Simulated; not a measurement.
# Molecular dynamics, with input and output: C2H7SSb (part 1 of 5)

- system: C2H7SSb
- method: UKS PBE/def2-SVP

It belongs to a series of runs on one base structure; here: dynamics from the start. Figures and captions count atoms from 1; the log counts them from 0 in places.

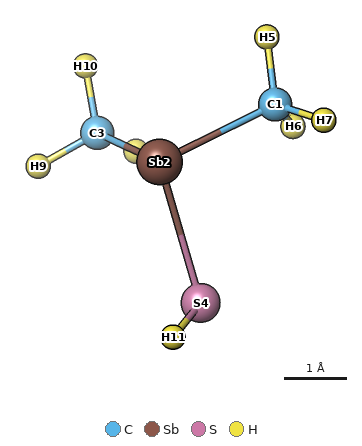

**Figure 1.** The starting structure (ball-and-stick view, seen at a tilt; atoms are numbered from 1 in the order of the input). Sticks mark near contacts.

Input:
```yaml
crystal:
  periodic: [false, false, false]
  atoms:
    - { symbol: C, position_ang: [-1.063916, 1.28059, -0.401589] }
    - { symbol: Sb, position_ang: [0.425099, -0.202051, -1.03452] }
    - { symbol: C, position_ang: [1.455675, -0.195303, 0.90347] }
    - { symbol: S, position_ang: [-1.002605, -2.172852, -0.525266] }
    - { symbol: H, position_ang: [-0.57024, 2.268468, -0.305543] }
    - { symbol: H, position_ang: [-1.50182, 0.988559, 0.571931] }
    - { symbol: H, position_ang: [-1.864116, 1.343148, -1.16328] }
    - { symbol: H, position_ang: [0.722475, -0.309353, 1.724595] }
    - { symbol: H, position_ang: [2.179125, -1.032054, 0.935072] }
    - { symbol: H, position_ang: [1.998892, 0.764058, 1.019988] }
    - { symbol: H, position_ang: [-0.71317, -2.79031, -1.70436] }
magnetization:
  spin_polarized: true
basis:
  gaussian: { orbitals: def2-SVP }
hamiltonian:
  xc: pbe
md:
  timestep: 0.5
  n_steps: 150
  ensemble: nve
  temperature: 3000.0
  initial_velocities: maxwell_boltzmann
  seed: 591597
```

Hardware: 2 threads of Arm Neoverse N1, 98 GiB of memory available, shared host.

Launched with:
```bash
dft run input.yaml --threads 2 --pin off --max-ram 3072MiB --backend cpu --events-out ev --progress --plain --runs-dir out
```

The program's output:
```
Engine: dft, aarch64-unknown-linux-gnu
Functional definition: PBE
  parameter kappa = 0.804
  parameter beta = 0.06672455060314922
  exchange = pbe_x(kappa = kappa, mu = beta*pi^2/3)
  correlation = pbe_c(beta = beta)
1243 factors; their error is unknown
mean field evaluation 1: about -19534.1257 eV, gradient 5.3e1 eV
mean field evaluation 2: about -19501.2256 eV, gradient 8.3e1 eV
mean field evaluation 4: about -19548.6320 eV, gradient 4.3e0 eV
mean field evaluation 8: about -19548.7248 eV, gradient 1.4e-1 eV
mean field evaluation 16: about -19548.7249 eV, gradient 1.3e-5 eV
mean field -19548.72486097 eV, -718.4023880390 hartree, gradient 1.3e-5 eV, S^2 0.000000; 0 other end points of the search recorded, 0 dependent functions left out
the calculation of the forces begins
reference -19548.72489636 eV, -718.4023893396 hartree; 29, 29 occupied and 78, 78 virtual orbitals, 1243 factors
md step     0: t =     0.00 fs  T =  3000.0 K  F+E_penalty+E_count = -19548.72486097 eV  E_kin = 3.490020 eV  conserved = -19545.23484100 eV  (31 SCF iters)
these checks for a lower state are left out or cut short: starts, cluster_reference, orbital_swaps, neighbouring_geometries, increment
1243 factors; their error is unknown
mean field -19548.65891757 eV, -718.3999646639 hartree, gradient 2.0e-5 eV, S^2 0.000000; 0 other end points of the search recorded, 0 dependent functions left out
the calculation of the forces begins
reference -19548.65895278 eV, -718.3999659578 hartree; 29, 29 occupied and 78, 78 virtual orbitals, 1243 factors
md step     1: t =     0.50 fs  T =  2944.0 K  F+E_penalty+E_count = -19548.65891757 eV  E_kin = 3.424930 eV  conserved = -19545.23398793 eV  (30 SCF iters)
[... from here on the SCF iterations and repeated set-up lines of each step are left out, up to the last step ...]
md step     2: t =     1.00 fs  T =  2791.4 K  F+E_penalty+E_count = -19548.47798371 eV  E_kin = 3.247318 eV  conserved = -19545.23066527 eV  (31 SCF iters)
md step     3: t =     1.50 fs  T =  2587.5 K  F+E_penalty+E_count = -19548.23576469 eV  E_kin = 3.010115 eV  conserved = -19545.22564962 eV  (30 SCF iters)
md step     4: t =     2.00 fs  T =  2397.2 K  F+E_penalty+E_count = -19548.01009658 eV  E_kin = 2.788790 eV  conserved = -19545.22130670 eV  (30 SCF iters)
md step     5: t =     2.50 fs  T =  2275.1 K  F+E_penalty+E_count = -19547.86697761 eV  E_kin = 2.646738 eV  conserved = -19545.22023947 eV  (30 SCF iters)
md step     6: t =     3.00 fs  T =  2235.8 K  F+E_penalty+E_count = -19547.82349503 eV  E_kin = 2.600974 eV  conserved = -19545.22252103 eV  (31 SCF iters)
md step     7: t =     3.50 fs  T =  2252.8 K  F+E_penalty+E_count = -19547.84644313 eV  E_kin = 2.620752 eV  conserved = -19545.22569070 eV  (30 SCF iters)
md step     8: t =     4.00 fs  T =  2285.6 K  F+E_penalty+E_count = -19547.88658474 eV  E_kin = 2.658958 eV  conserved = -19545.22762658 eV  (31 SCF iters)
md step     9: t =     4.50 fs  T =  2305.6 K  F+E_penalty+E_count = -19547.91031197 eV  E_kin = 2.682248 eV  conserved = -19545.22806438 eV  (30 SCF iters)
md step    10: t =     5.00 fs  T =  2302.2 K  F+E_penalty+E_count = -19547.90600371 eV  E_kin = 2.678203 eV  conserved = -19545.22780081 eV  (31 SCF iters)
md step    11: t =     5.50 fs  T =  2274.8 K  F+E_penalty+E_count = -19547.87398811 eV  E_kin = 2.646401 eV  conserved = -19545.22758667 eV  (31 SCF iters)
md step    12: t =     6.00 fs  T =  2224.8 K  F+E_penalty+E_count = -19547.81584333 eV  E_kin = 2.588154 eV  conserved = -19545.22768954 eV  (31 SCF iters)
md step    13: t =     6.50 fs  T =  2151.0 K  F+E_penalty+E_count = -19547.73030271 eV  E_kin = 2.502398 eV  conserved = -19545.22790507 eV  (31 SCF iters)
md step    14: t =     7.00 fs  T =  2053.2 K  F+E_penalty+E_count = -19547.61620664 eV  E_kin = 2.388522 eV  conserved = -19545.22768490 eV  (30 SCF iters)
md step    15: t =     7.50 fs  T =  1937.6 K  F+E_penalty+E_count = -19547.48048859 eV  E_kin = 2.254100 eV  conserved = -19545.22638809 eV  (31 SCF iters)
md step    16: t =     8.00 fs  T =  1825.0 K  F+E_penalty+E_count = -19547.34690100 eV  E_kin = 2.123062 eV  conserved = -19545.22383862 eV  (31 SCF iters)
md step    17: t =     8.50 fs  T =  1750.1 K  F+E_penalty+E_count = -19547.25695000 eV  E_kin = 2.035909 eV  conserved = -19545.22104051 eV  (32 SCF iters)
md step    18: t =     9.00 fs  T =  1747.9 K  F+E_penalty+E_count = -19547.25349893 eV  E_kin = 2.033436 eV  conserved = -19545.22006289 eV  (30 SCF iters)
md step    19: t =     9.50 fs  T =  1829.4 K  F+E_penalty+E_count = -19547.35053446 eV  E_kin = 2.128255 eV  conserved = -19545.22227928 eV  (30 SCF iters)
md step    20: t =    10.00 fs  T =  1966.3 K  F+E_penalty+E_count = -19547.51419761 eV  E_kin = 2.287462 eV  conserved = -19545.22673585 eV  (33 SCF iters)
md step    21: t =    10.50 fs  T =  2102.3 K  F+E_penalty+E_count = -19547.67679397 eV  E_kin = 2.445729 eV  conserved = -19545.23106540 eV  (32 SCF iters)
md step    22: t =    11.00 fs  T =  2181.6 K  F+E_penalty+E_count = -19547.77148582 eV  E_kin = 2.537907 eV  conserved = -19545.23357883 eV  (32 SCF iters)
md step    23: t =    11.50 fs  T =  2170.6 K  F+E_penalty+E_count = -19547.75893727 eV  E_kin = 2.525135 eV  conserved = -19545.23380217 eV  (31 SCF iters)
md step    24: t =    12.00 fs  T =  2067.2 K  F+E_penalty+E_count = -19547.63658171 eV  E_kin = 2.404845 eV  conserved = -19545.23173641 eV  (31 SCF iters)
md step    25: t =    12.50 fs  T =  1900.7 K  F+E_penalty+E_count = -19547.43888414 eV  E_kin = 2.211215 eV  conserved = -19545.22766955 eV  (32 SCF iters)
md step    26: t =    13.00 fs  T =  1725.9 K  F+E_penalty+E_count = -19547.23076815 eV  E_kin = 2.007770 eV  conserved = -19545.22299775 eV  (32 SCF iters)
md step    27: t =    13.50 fs  T =  1602.3 K  F+E_penalty+E_count = -19547.08429344 eV  E_kin = 1.863972 eV  conserved = -19545.22032176 eV  (31 SCF iters)
md step    28: t =    14.00 fs  T =  1563.6 K  F+E_penalty+E_count = -19547.04026887 eV  E_kin = 1.819054 eV  conserved = -19545.22121519 eV  (30 SCF iters)
md step    29: t =    14.50 fs  T =  1600.3 K  F+E_penalty+E_count = -19547.08603235 eV  E_kin = 1.861704 eV  conserved = -19545.22432851 eV  (31 SCF iters)
md step    30: t =    15.00 fs  T =  1673.6 K  F+E_penalty+E_count = -19547.17406230 eV  E_kin = 1.947018 eV  conserved = -19545.22704469 eV  (31 SCF iters)
md step    31: t =    15.50 fs  T =  1746.3 K  F+E_penalty+E_count = -19547.25960432 eV  E_kin = 2.031495 eV  conserved = -19545.22810944 eV  (30 SCF iters)
md step    32: t =    16.00 fs  T =  1799.2 K  F+E_penalty+E_count = -19547.32101296 eV  E_kin = 2.093104 eV  conserved = -19545.22790932 eV  (30 SCF iters)
md step    33: t =    16.50 fs  T =  1830.2 K  F+E_penalty+E_count = -19547.35640763 eV  E_kin = 2.129092 eV  conserved = -19545.22731527 eV  (30 SCF iters)
md step    34: t =    17.00 fs  T =  1843.7 K  F+E_penalty+E_count = -19547.37172076 eV  E_kin = 2.144835 eV  conserved = -19545.22688607 eV  (31 SCF iters)
md step    35: t =    17.50 fs  T =  1844.2 K  F+E_penalty+E_count = -19547.37218879 eV  E_kin = 2.145452 eV  conserved = -19545.22673709 eV  (32 SCF iters)
md step    36: t =    18.00 fs  T =  1833.9 K  F+E_penalty+E_count = -19547.36012411 eV  E_kin = 2.133448 eV  conserved = -19545.22667625 eV  (32 SCF iters)
md step    37: t =    18.50 fs  T =  1814.6 K  F+E_penalty+E_count = -19547.33733887 eV  E_kin = 2.110977 eV  conserved = -19545.22636177 eV  (31 SCF iters)
md step    38: t =    19.00 fs  T =  1791.7 K  F+E_penalty+E_count = -19547.30983841 eV  E_kin = 2.084362 eV  conserved = -19545.22547600 eV  (31 SCF iters)
md step    39: t =    19.50 fs  T =  1777.6 K  F+E_penalty+E_count = -19547.29193941 eV  E_kin = 2.067908 eV  conserved = -19545.22403104 eV  (32 SCF iters)
md step    40: t =    20.00 fs  T =  1790.2 K  F+E_penalty+E_count = -19547.30531407 eV  E_kin = 2.082604 eV  conserved = -19545.22271038 eV  (31 SCF iters)
md step    41: t =    20.50 fs  T =  1844.6 K  F+E_penalty+E_count = -19547.36861428 eV  E_kin = 2.145918 eV  conserved = -19545.22269624 eV  (31 SCF iters)
md step    42: t =    21.00 fs  T =  1939.5 K  F+E_penalty+E_count = -19547.48096614 eV  E_kin = 2.256342 eV  conserved = -19545.22462425 eV  (32 SCF iters)
md step    43: t =    21.50 fs  T =  2051.0 K  F+E_penalty+E_count = -19547.61372851 eV  E_kin = 2.385983 eV  conserved = -19545.22774599 eV  (31 SCF iters)
md step    44: t =    22.00 fs  T =  2141.0 K  F+E_penalty+E_count = -19547.72131354 eV  E_kin = 2.490731 eV  conserved = -19545.23058295 eV  (31 SCF iters)
md step    45: t =    22.50 fs  T =  2175.0 K  F+E_penalty+E_count = -19547.76243495 eV  E_kin = 2.530275 eV  conserved = -19545.23215962 eV  (31 SCF iters)
md step    46: t =    23.00 fs  T =  2134.4 K  F+E_penalty+E_count = -19547.71527540 eV  E_kin = 2.483084 eV  conserved = -19545.23219169 eV  (31 SCF iters)
md step    47: t =    23.50 fs  T =  2022.3 K  F+E_penalty+E_count = -19547.58306054 eV  E_kin = 2.352575 eV  conserved = -19545.23048507 eV  (31 SCF iters)
md step    48: t =    24.00 fs  T =  1865.2 K  F+E_penalty+E_count = -19547.39685830 eV  E_kin = 2.169878 eV  conserved = -19545.22698040 eV  (32 SCF iters)
md step    49: t =    24.50 fs  T =  1711.6 K  F+E_penalty+E_count = -19547.21404019 eV  E_kin = 1.991191 eV  conserved = -19545.22284946 eV  (32 SCF iters)
md step    50: t =    25.00 fs  T =  1614.0 K  F+E_penalty+E_count = -19547.09838489 eV  E_kin = 1.877674 eV  conserved = -19545.22071074 eV  (31 SCF iters)
md step    51: t =    25.50 fs  T =  1598.7 K  F+E_penalty+E_count = -19547.08193735 eV  E_kin = 1.859776 eV  conserved = -19545.22216098 eV  (31 SCF iters)
md step    52: t =    26.00 fs  T =  1648.0 K  F+E_penalty+E_count = -19547.14292490 eV  E_kin = 1.917233 eV  conserved = -19545.22569216 eV  (31 SCF iters)
md step    53: t =    26.50 fs  T =  1717.7 K  F+E_penalty+E_count = -19547.22677368 eV  E_kin = 1.998231 eV  conserved = -19545.22854289 eV  (32 SCF iters)
md step    54: t =    27.00 fs  T =  1767.7 K  F+E_penalty+E_count = -19547.28595094 eV  E_kin = 2.056461 eV  conserved = -19545.22949039 eV  (32 SCF iters)
md step    55: t =    27.50 fs  T =  1780.3 K  F+E_penalty+E_count = -19547.30009987 eV  E_kin = 2.071072 eV  conserved = -19545.22902742 eV  (31 SCF iters)
md step    56: t =    28.00 fs  T =  1756.2 K  F+E_penalty+E_count = -19547.27120794 eV  E_kin = 2.043098 eV  conserved = -19545.22811030 eV  (32 SCF iters)
md step    57: t =    28.50 fs  T =  1704.5 K  F+E_penalty+E_count = -19547.21029735 eV  E_kin = 1.982928 eV  conserved = -19545.22736913 eV  (33 SCF iters)
md step    58: t =    29.00 fs  T =  1633.9 K  F+E_penalty+E_count = -19547.12780554 eV  E_kin = 1.900822 eV  conserved = -19545.22698400 eV  (33 SCF iters)
md step    59: t =    29.50 fs  T =  1550.5 K  F+E_penalty+E_count = -19547.03049413 eV  E_kin = 1.803727 eV  conserved = -19545.22676761 eV  (32 SCF iters)
md step    60: t =    30.00 fs  T =  1459.3 K  F+E_penalty+E_count = -19546.92398203 eV  E_kin = 1.697713 eV  conserved = -19545.22626927 eV  (33 SCF iters)
md step    61: t =    30.50 fs  T =  1370.1 K  F+E_penalty+E_count = -19546.81897646 eV  E_kin = 1.593895 eV  conserved = -19545.22508154 eV  (33 SCF iters)
md step    62: t =    31.00 fs  T =  1300.4 K  F+E_penalty+E_count = -19546.73623017 eV  E_kin = 1.512795 eV  conserved = -19545.22343482 eV  (33 SCF iters)
md step    63: t =    31.50 fs  T =  1271.7 K  F+E_penalty+E_count = -19546.70186629 eV  E_kin = 1.479380 eV  conserved = -19545.22248620 eV  (31 SCF iters)
md step    64: t =    32.00 fs  T =  1295.2 K  F+E_penalty+E_count = -19546.73018719 eV  E_kin = 1.506782 eV  conserved = -19545.22340472 eV  (33 SCF iters)
md step    65: t =    32.50 fs  T =  1359.4 K  F+E_penalty+E_count = -19546.80738870 eV  E_kin = 1.581399 eV  conserved = -19545.22598939 eV  (32 SCF iters)
md step    66: t =    33.00 fs  T =  1432.0 K  F+E_penalty+E_count = -19546.89471226 eV  E_kin = 1.665893 eV  conserved = -19545.22881887 eV  (33 SCF iters)
md step    67: t =    33.50 fs  T =  1477.0 K  F+E_penalty+E_count = -19546.94897525 eV  E_kin = 1.718265 eV  conserved = -19545.23071048 eV  (32 SCF iters)
md step    68: t =    34.00 fs  T =  1469.5 K  F+E_penalty+E_count = -19546.94088125 eV  E_kin = 1.709554 eV  conserved = -19545.23132715 eV  (32 SCF iters)
md step    69: t =    34.50 fs  T =  1402.3 K  F+E_penalty+E_count = -19546.86191628 eV  E_kin = 1.631399 eV  conserved = -19545.23051699 eV  (32 SCF iters)
md step    70: t =    35.00 fs  T =  1288.9 K  F+E_penalty+E_count = -19546.72734405 eV  E_kin = 1.499372 eV  conserved = -19545.22797158 eV  (32 SCF iters)
md step    71: t =    35.50 fs  T =  1164.6 K  F+E_penalty+E_count = -19546.57896180 eV  E_kin = 1.354770 eV  conserved = -19545.22419185 eV  (32 SCF iters)
md step    72: t =    36.00 fs  T =  1077.5 K  F+E_penalty+E_count = -19546.47482930 eV  E_kin = 1.253479 eV  conserved = -19545.22135044 eV  (33 SCF iters)
md step    73: t =    36.50 fs  T =  1061.8 K  F+E_penalty+E_count = -19546.45682460 eV  E_kin = 1.235190 eV  conserved = -19545.22163423 eV  (32 SCF iters)
md step    74: t =    37.00 fs  T =  1113.7 K  F+E_penalty+E_count = -19546.52016026 eV  E_kin = 1.295594 eV  conserved = -19545.22456587 eV  (33 SCF iters)
md step    75: t =    37.50 fs  T =  1197.0 K  F+E_penalty+E_count = -19546.62007105 eV  E_kin = 1.392487 eV  conserved = -19545.22758444 eV  (32 SCF iters)
md step    76: t =    38.00 fs  T =  1271.5 K  F+E_penalty+E_count = -19546.70805340 eV  E_kin = 1.479138 eV  conserved = -19545.22891576 eV  (33 SCF iters)
md step    77: t =    38.50 fs  T =  1315.6 K  F+E_penalty+E_count = -19546.75906953 eV  E_kin = 1.530481 eV  conserved = -19545.22858811 eV  (32 SCF iters)
md step    78: t =    39.00 fs  T =  1328.9 K  F+E_penalty+E_count = -19546.77346267 eV  E_kin = 1.545985 eV  conserved = -19545.22747792 eV  (32 SCF iters)
md step    79: t =    39.50 fs  T =  1322.6 K  F+E_penalty+E_count = -19546.76508009 eV  E_kin = 1.538683 eV  conserved = -19545.22639676 eV  (33 SCF iters)
md step    80: t =    40.00 fs  T =  1309.4 K  F+E_penalty+E_count = -19546.74905498 eV  E_kin = 1.523241 eV  conserved = -19545.22581399 eV  (33 SCF iters)
md step    81: t =    40.50 fs  T =  1296.7 K  F+E_penalty+E_count = -19546.73432534 eV  E_kin = 1.508485 eV  conserved = -19545.22584081 eV  (33 SCF iters)
md step    82: t =    41.00 fs  T =  1285.6 K  F+E_penalty+E_count = -19546.72176779 eV  E_kin = 1.495581 eV  conserved = -19545.22618686 eV  (33 SCF iters)
md step    83: t =    41.50 fs  T =  1274.1 K  F+E_penalty+E_count = -19546.70843260 eV  E_kin = 1.482193 eV  conserved = -19545.22623983 eV  (34 SCF iters)
md step    84: t =    42.00 fs  T =  1264.2 K  F+E_penalty+E_count = -19546.69617237 eV  E_kin = 1.470646 eV  conserved = -19545.22552600 eV  (33 SCF iters)
md step    85: t =    42.50 fs  T =  1266.5 K  F+E_penalty+E_count = -19546.69769043 eV  E_kin = 1.473324 eV  conserved = -19545.22436605 eV  (34 SCF iters)
md step    86: t =    43.00 fs  T =  1295.5 K  F+E_penalty+E_count = -19546.73105383 eV  E_kin = 1.507159 eV  conserved = -19545.22389476 eV  (33 SCF iters)
md step    87: t =    43.50 fs  T =  1356.8 K  F+E_penalty+E_count = -19546.80333406 eV  E_kin = 1.578389 eV  conserved = -19545.22494469 eV  (33 SCF iters)
md step    88: t =    44.00 fs  T =  1437.2 K  F+E_penalty+E_count = -19546.89903130 eV  E_kin = 1.671971 eV  conserved = -19545.22706057 eV  (33 SCF iters)
md step    89: t =    44.50 fs  T =  1510.7 K  F+E_penalty+E_count = -19546.98650093 eV  E_kin = 1.757413 eV  conserved = -19545.22908833 eV  (33 SCF iters)
md step    90: t =    45.00 fs  T =  1551.0 K  F+E_penalty+E_count = -19547.03468141 eV  E_kin = 1.804322 eV  conserved = -19545.23035908 eV  (34 SCF iters)
md step    91: t =    45.50 fs  T =  1541.6 K  F+E_penalty+E_count = -19547.02410977 eV  E_kin = 1.793366 eV  conserved = -19545.23074424 eV  (33 SCF iters)
md step    92: t =    46.00 fs  T =  1478.9 K  F+E_penalty+E_count = -19546.95041826 eV  E_kin = 1.720463 eV  conserved = -19545.22995517 eV  (34 SCF iters)
md step    93: t =    46.50 fs  T =  1376.2 K  F+E_penalty+E_count = -19546.82857628 eV  E_kin = 1.600934 eV  conserved = -19545.22764216 eV  (32 SCF iters)
md step    94: t =    47.00 fs  T =  1264.9 K  F+E_penalty+E_count = -19546.69598584 eV  E_kin = 1.471472 eV  conserved = -19545.22451379 eV  (33 SCF iters)
md step    95: t =    47.50 fs  T =  1184.0 K  F+E_penalty+E_count = -19546.60004727 eV  E_kin = 1.377421 eV  conserved = -19545.22262583 eV  (34 SCF iters)
md step    96: t =    48.00 fs  T =  1156.1 K  F+E_penalty+E_count = -19546.56839289 eV  E_kin = 1.344976 eV  conserved = -19545.22341672 eV  (34 SCF iters)
md step    97: t =    48.50 fs  T =  1171.7 K  F+E_penalty+E_count = -19546.58897636 eV  E_kin = 1.363058 eV  conserved = -19545.22591792 eV  (35 SCF iters)
md step    98: t =    49.00 fs  T =  1199.6 K  F+E_penalty+E_count = -19546.62348573 eV  E_kin = 1.395508 eV  conserved = -19545.22797729 eV  (35 SCF iters)
md step    99: t =    49.50 fs  T =  1211.7 K  F+E_penalty+E_count = -19546.63812224 eV  E_kin = 1.409644 eV  conserved = -19545.22847807 eV  (35 SCF iters)
md step   100: t =    50.00 fs  T =  1197.9 K  F+E_penalty+E_count = -19546.62126745 eV  E_kin = 1.393537 eV  conserved = -19545.22773041 eV  (34 SCF iters)
md step   101: t =    50.50 fs  T =  1163.9 K  F+E_penalty+E_count = -19546.58061548 eV  E_kin = 1.354007 eV  conserved = -19545.22660877 eV  (35 SCF iters)
md step   102: t =    51.00 fs  T =  1121.8 K  F+E_penalty+E_count = -19546.53089840 eV  E_kin = 1.305049 eV  conserved = -19545.22584963 eV  (36 SCF iters)
```

The PBE/def2-SVP dynamics run behind this (11 atoms in its input) took 14 min (wall time) on 2 threads of Arm Neoverse N1. The machine was shared with other jobs. The program was a development build.
